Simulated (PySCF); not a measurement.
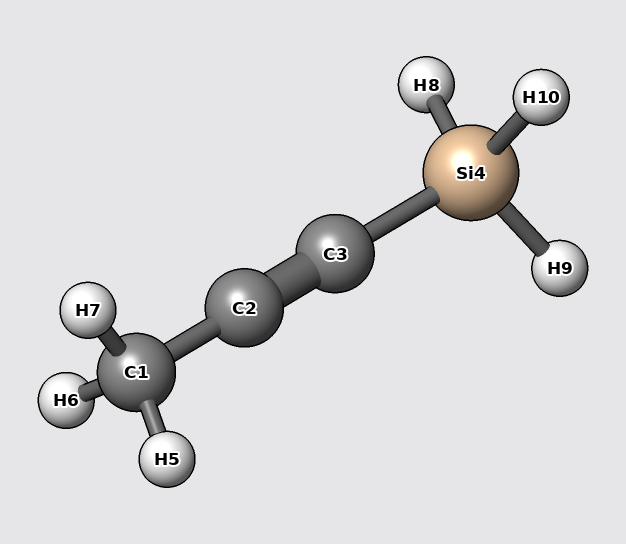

The thickness of each stick grows with its Mayer bond order. The geometry was computed by an optimisation with PBE0-D3(BJ)/def2-SVP. No frequency run is at hand to confirm it as a minimum. Computed with PBE0/pcSseg-1 (PySCF 2.14.0).

Question. Which bond has the highest Mayer bond order?

Answer. C2–C3, 2.48, at a length of 1.219 Å.

List the Mayer bond orders of C1–C2, C1–H5, C2–C3, C3–Si4, Si4–H8 (one bond of each equivalent set).

| bond | Mayer order | length (Å) |
| --- | --- | --- |
| C1–C2 | 1.18 | 1.451 |
| C1–H5 | 0.92 | 1.101 |
| C2–C3 | 2.48 | 1.219 |
| C3–Si4 | 1.04 | 1.825 |
| Si4–H8 | 0.93 | 1.493 |

Run time: the PBE0/pcSseg-1 NMR shielding run behind this (10 atoms in its input) took 7.3 s (wall time) on one thread (processor not recorded).
